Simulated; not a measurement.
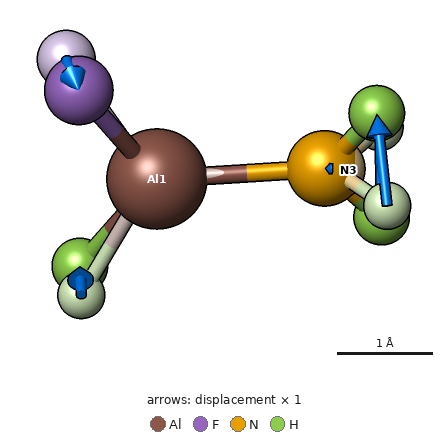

This is a relaxation of AlNH3F. The starting structure is drawn faded, the final one solid; blue arrows show the displacements, at their true length. The two geometries are superimposed by the best rigid fit.

A ball-and-stick model, seen at a tilt.

The run prepares the start of a later molecular dynamics calculation, from a guessed geometry.

Method: RKS PBE0/def2-SVPD. (no spin polarisation; force threshold 0.02 eV/Å; at most 40 steps)

**Atoms of which element are displaced furthest, and by how much?**

Hydrogen: up to 1.00 Å, against 0.53 Å for fluorine.

**What happened in the run?**

An H atom moves most after the best rigid fit: 1.00 Å. By element the largest moves are H 1.00 Å, F 0.53 Å, N 0.09 Å, Al 0.07 Å. Near-neighbour distances that change, for instance: Al–N 1.920 → 1.768 Å, H–N 1.060 → 1.012 Å, Al–H 1.560 → 1.571 Å, Al–F 1.690 → 1.680 Å. Bond angles that change, for instance: H–N–H 120.0° → 110.5°, Al–N–H 120.0° → 125.1°, Al–N–H 120.0° → 124.3°. Among other motions, groups turn about Al–N by about 90°. Over 10 geometry steps the energy falls by 16.9 kcal/mol. The largest force component goes from 2.3 to 0.0062 eV/Å.

Cost: the PBE0/def2-SVPD relaxation behind this (6 atoms in its input) needed 34 s on one thread of Arm Neoverse V1, with a peak memory of 0.15 GiB. Command: `dft run input.yaml --threads 1 --pin off --max-ram 2048MiB --backend cpu --events-out ev --progress --plain --runs-dir out`. The host was shared, so the time is rough. The program was a development build.
